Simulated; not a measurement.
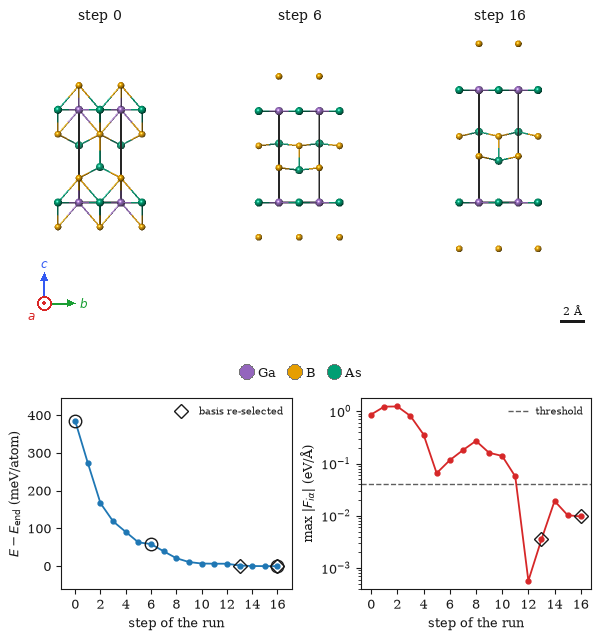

Frames of a relaxation of crystalline GaB2As3 (a generated structure, set up in P-4m2) (coarse preliminary run), marked on the history of the run. A ball-and-stick model of the cell of the calculation, seen along the a axis.

Level of theory: DFT PBE, scalar-relativistic, plane waves, PAW.

Input
```yaml
crystal:
  lattice:
    - [3.61383082, 0.0, 0.0]
    - [0.0, 3.61383082, 0.0]
    - [0.0, 0.0, 7.97630895]
  atoms:
    - { symbol: Ga, position: [0.0, 0.0, 0.0] }
    - { symbol: B, position: [0.0, 0.5, 0.73650002] }
    - { symbol: B, position: [0.5, 0.0, 0.26349998] }
    - { symbol: As, position: [0.5, 0.5, 0.0] }
    - { symbol: As, position: [0.0, 0.5, 0.38350001] }
    - { symbol: As, position: [0.5, 0.0, 0.61649999] }
basis:
  ecutwfc: 420
kpoints:
  mp_grid: { grid: [6, 6, 2] }
hamiltonian:
  xc: pbe
scf:
  occupations: { method: gaussian, width: 0.1 }
  lower_state_search: "off"
output:
  forces: true
  stress: true
  eigenvalues: true
relax:
  adjacent_minimum: "off"
  f_tol: 0.04
  max_steps: 70
  cell: { stress_tol: 0.4 }
```

Launched with:
```bash
dft run input.yaml --threads 1 --pin off --max-ram 2560MiB --backend cpu --events-out ev --progress --plain --runs-dir out
```

### Describe the path.

The largest moves relative to the cell, 1.43 Å, are those of B2 and B3. B2 goes along −c. Largest moves by element: B 1.43 Å, As 0.12 Å. Ga stays in place. The drawn cell changes as follows: a = b 3.614 → 3.390 Å (−6.2 %), c 7.976 → 9.673 Å (+21.3 %); the volume changes by +6.7 %. Near-neighbour distances that change, for instance: Ga1–B2 2.772 → 4.327 Å, B2–As4 2.772 → 4.327 Å, B2–As5 2.816 → 2.098 Å, B2–As6 2.729 → 2.428 Å. The space group stays P-4m2 (No. 115). After 14 accepted moves (16 points after the start) the energy has fallen by 385 meV per atom. The largest force component goes from 0.87 to 0.0097 eV/Å. Pressure: −8.52 GPa at the start and 0.01 GPa at the end. At 2 points the geometry stayed and the basis and grid were re-selected for the new cell (energy shift of 4.7 meV per atom at most each time). Cost: 2.2 min on 1 thread of Arm Neoverse V2, with other jobs on the host, peak memory 0.37 GiB. Energy changes below include the shifts from bases selected anew. From step 0 to 6: B atoms move most (0.92 Å), volume −8.8 %, energy −326 meV per atom. From step 6 to 16: B atoms move most (0.30 Å), volume +17.0 %, energy −58.7 meV per atom.

| step | E − E(0), meV/atom | largest force component, eV/Å | pressure, GPa | volume, Å³/atom | note |
| --- | --- | --- | --- | --- | --- |
| 0 | 0.00 | 0.8673 | -8.52 | 17.361 |  |
| 1 | -111.36 | 1.2280 | -4.36 | 15.911 |  |
| 2 | -217.80 | 1.2370 | 0.01 | 14.964 |  |
| 3 | -265.98 | 0.8129 | 3.84 | 14.672 |  |
| 4 | -293.98 | 0.3593 | 0.24 | 15.110 |  |
| 5 | -321.69 | 0.0654 | -0.16 | 15.586 |  |
| 6 | -326.23 | 0.1157 | 0.52 | 15.840 |  |
| 7 | -345.36 | 0.1801 | 0.51 | 16.324 |  |
| 8 | -363.65 | 0.2713 | 1.11 | 16.754 |  |
| 9 | -373.81 | 0.1608 | 1.24 | 17.120 |  |
| 10 | -377.75 | 0.1398 | -0.62 | 18.028 |  |
| 11 | -378.24 | 0.0566 | 0.18 | 17.877 |  |
| 12 | -378.31 | 0.0006 | -0.01 | 17.875 |  |
| 13 | -383.01 | 0.0035 | 0.34 | 17.875 | same geometry, new basis |
| 14 | -384.43 | 0.0192 | 0.17 | 18.254 |  |
| 15 | -384.63 | 0.0103 | 0.01 | 18.526 |  |
| 16 | -384.94 | 0.0097 | 0.01 | 18.526 | same geometry, new basis |

Limits of the set-up: the k-point mesh may be coarse for a cell with partly filled bands.
